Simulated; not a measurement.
A series of calculations on BHBrCl$_{3}$

## 1. Relaxation

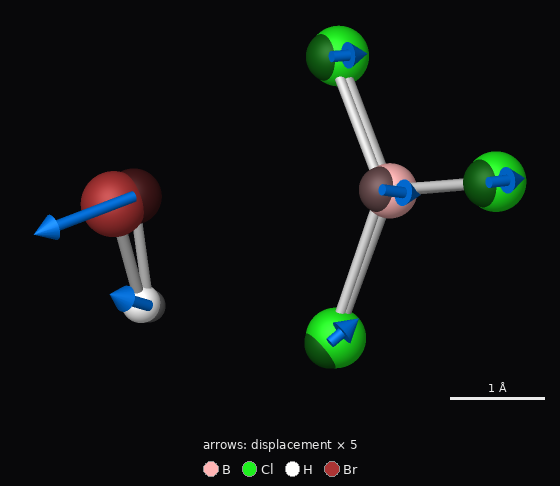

A relaxation of BHBrCl₃. The starting structure is drawn faded, the final one solid; blue arrows show the displacements, magnified 5 times. The two geometries are superimposed by the best rigid fit.

A ball-and-stick model, seen at a tilt.

The run was meant to prepare an end point of a later path (reaction) calculation, from a guessed geometry; whether the relaxed structure still is that end point isn't judged here.

All numbers below come from RKS CAM-B3LYP-D4/def2-SVP. Set-up: no spin polarisation; force threshold 0.03 eV/Å; at most 50 steps.

> Describe the change and its energy.

After 7 geometry steps the energy has fallen by 9.09 kJ/mol. Largest force component: 0.92 eV/Å at the start, 0.011 eV/Å at the end. The atom that moves furthest after the best rigid fit is the Br atom (0.25 Å). By element the largest moves are Br 0.25 Å, H 0.12 Å, B 0.11 Å, Cl 0.10 Å. Near-neighbour distances that change, for instance: B–Cl 1.821 → 1.754 Å, Br–H 1.473 → 1.423 Å, B–Cl 1.732 → 1.738 Å. Cost: 27 s on 4 threads of Arm Neoverse N1, with other jobs on the host, peak memory 0.32 GiB.

Limits of the set-up: the start holds two separate molecules, 2.6 Å apart at their closest, whose relative position is a soft coordinate.

## 2. Relaxation

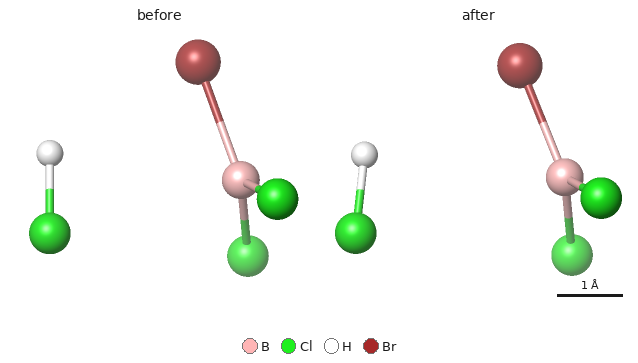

The structure of BHBrCl3 before (left) and after (right) a relaxation, at one scale.

A ball-and-stick model, seen at a tilt.

The run was meant to prepare an end point of a later path (reaction) calculation, from a guessed geometry; whether the relaxed structure still is that end point isn't judged here.

Method: RKS CAM-B3LYP-D4/def2-SVP. (no spin polarisation; force threshold 0.03 eV/Å; at most 50 steps)

### Summarise the run.

The largest move after the best rigid fit is that of a Cl atom, 0.20 Å. By element the largest moves are Cl 0.20 Å, B 0.09 Å, H 0.08 Å, Br 0.07 Å. Some distances before and after: B–Br 2.001 → 1.917 Å, Cl–H 1.311 → 1.288 Å, B–Cl 1.728 → 1.736 Å. After 4 accepted moves (5 points after the start) the energy has fallen by 7.31 kJ/mol. Largest force component: 1.1 eV/Å at the start, 0.0012 eV/Å at the end. The line search rejected the trial step at point 2 of the run, counted from 0.

Limits of the set-up: the start holds two separate molecules, 2.8 Å apart at their closest, whose relative position is a soft coordinate.

## 3. Path

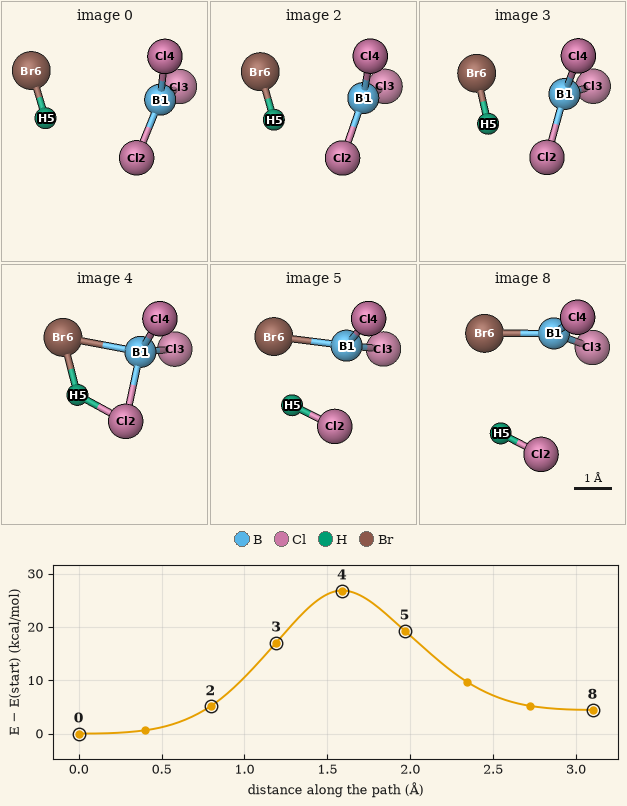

NEB run on BHBrCl3, made up at the start of BCl$_{3}$ and HBr. Images are numbered from 0 (start) to 8 (end). A ball-and-stick model, seen at a tilt.

Method: RKS CAM-B3LYP-D4/def2-SVP.

The input:
```yaml
crystal:
  periodic: [false, false, false]
  atoms:
    - { symbol: B, position_ang: [-0.655844, -0.308134, -0.857201] }
    - { symbol: Cl, position_ang: [0.637081, 0.6753, -1.51776] }
    - { symbol: Cl, position_ang: [-0.45097, -2.029559, -0.739911] }
    - { symbol: Cl, position_ang: [-2.138182, 0.446086, -0.354047] }
    - { symbol: H, position_ang: [1.555819, 0.870243, 1.122546] }
    - { symbol: Br, position_ang: [1.052196, 0.346067, 2.346272] }
basis:
  gaussian: { orbitals: def2-SVP }
hamiltonian:
  xc: cam_b3lyp
  dispersion: d4
neb:
  order_check: false
  images: 7
  f_tol: 0.03
  max_iterations: 60
  final_atoms:
    - { symbol: B, position_ang: [-0.83908548, -0.61232394, 0.29157171] }
    - { symbol: Cl, position_ang: [1.56121787, 1.26647446, -1.32097377] }
    - { symbol: Cl, position_ang: [-0.44170017, -2.04231517, -0.60871907] }
    - { symbol: Cl, position_ang: [-2.12905209, 0.43015925, -0.22060127] }
    - { symbol: H, position_ang: [1.7349141, 1.17354882, -0.04802499] }
    - { symbol: Br, position_ang: [0.11380576, -0.21554042, 1.90664638] }
  initial_path:
    images:
      - { positions_ang: [[-0.655844, -0.308134, -0.857201], [0.637081, 0.6753, -1.51776], [-0.45097, -2.029559, -0.739911], [-2.138182, 0.446086, -0.354047], [1.555819, 0.870243, 1.122546], [1.052196, 0.346067, 2.346272]] }
      - { positions_ang: [[-0.63174783, -0.31845814, -0.6947134], [0.7173197, 0.71520188, -1.44284218], [-0.42796799, -2.01884568, -0.71905333], [-2.11396091, 0.45998351, -0.32850764], [1.54256548, 0.89180029, 0.95189626], [0.91389156, 0.27032114, 2.23311929]] }
      - { positions_ang: [[-0.60765165, -0.32878228, -0.53222581], [0.79755839, 0.75510376, -1.36792436], [-0.40496599, -2.00813236, -0.69819566], [-2.08973982, 0.47388102, -0.30296828], [1.52931196, 0.91335757, 0.78124653], [0.77558712, 0.19457528, 2.11996658]] }
      - { positions_ang: [[-0.58355548, -0.33910642, -0.36973821], [0.87779709, 0.79500565, -1.29300654], [-0.38196398, -1.99741903, -0.67733798], [-2.06551873, 0.48777853, -0.27742892], [1.51605843, 0.93491486, 0.61059679], [0.63728267, 0.11882943, 2.00681386]] }
      - { positions_ang: [[-0.5594593, -0.34943056, -0.20725061], [0.95803578, 0.83490753, -1.21808872], [-0.35896198, -1.98670571, -0.65648031], [-2.04129764, 0.50167603, -0.25188956], [1.50280491, 0.95647215, 0.43994705], [0.49897823, 0.04308357, 1.89366115]] }
      - { positions_ang: [[-0.62936585, -0.41515391, -0.08254503], [1.1088313, 0.94279926, -1.24380999], [-0.37964653, -2.00060808, -0.64454], [-2.06323626, 0.48379684, -0.24406748], [1.56083221, 1.01074131, 0.31795404], [0.40268511, -0.02157243, 1.89690746]] }
      - { positions_ang: [[-0.69927239, -0.48087725, 0.04216055], [1.25962683, 1.05069099, -1.26953125], [-0.40033107, -2.01451044, -0.63259969], [-2.08517487, 0.46591764, -0.23624541], [1.61885951, 1.06501048, 0.19596103], [0.306392, -0.08622843, 1.90015377]] }
      - { positions_ang: [[-0.76917894, -0.5466006, 0.16686613], [1.41042235, 1.15858273, -1.29525251], [-0.42101562, -2.0284128, -0.62065938], [-2.10711348, 0.44803845, -0.22842334], [1.67688681, 1.11927965, 0.07396802], [0.21009888, -0.15088443, 1.90340007]] }
      - { positions_ang: [[-0.83908548, -0.61232394, 0.29157171], [1.56121787, 1.26647446, -1.32097377], [-0.44170017, -2.04231517, -0.60871907], [-2.12905209, 0.43015925, -0.22060127], [1.7349141, 1.17354882, -0.04802499], [0.11380576, -0.21554042, 1.90664638]] }
```

Run as
```bash
dft run input.yaml --threads 4 --pin off --max-ram 5120MiB --backend cpu --events-out ev --progress --plain --runs-dir out
```

Q: Read off the barrier and say what moves.

A: Breaking: B1–Cl2 (1.75 → 2.00 at the top → 3.45 Å), H5–Br6 (1.42 → 1.70 at the top → 2.89 Å). Forming: B1–Br6 (3.69 → 2.20 at the top → 1.92 Å), Cl2–H5 (2.80 → 1.56 at the top → 1.29 Å). The highest point, image 4, lies 26.8 kcal/mol above the start and 22.4 kcal/mol above the end; the end is at +4.4 kcal/mol relative to the start. The band converged in 56 iterations. The largest component of the band force went from 3.6 to 0.029 eV/Å. The climbing image converged on the top of the path. Its vibrational analysis gives one imaginary mode (834i cm⁻¹), as a transition state must have.

Limits of the set-up: the start holds two separate molecules, 2.8 Å apart at their closest, whose relative position is a soft coordinate.
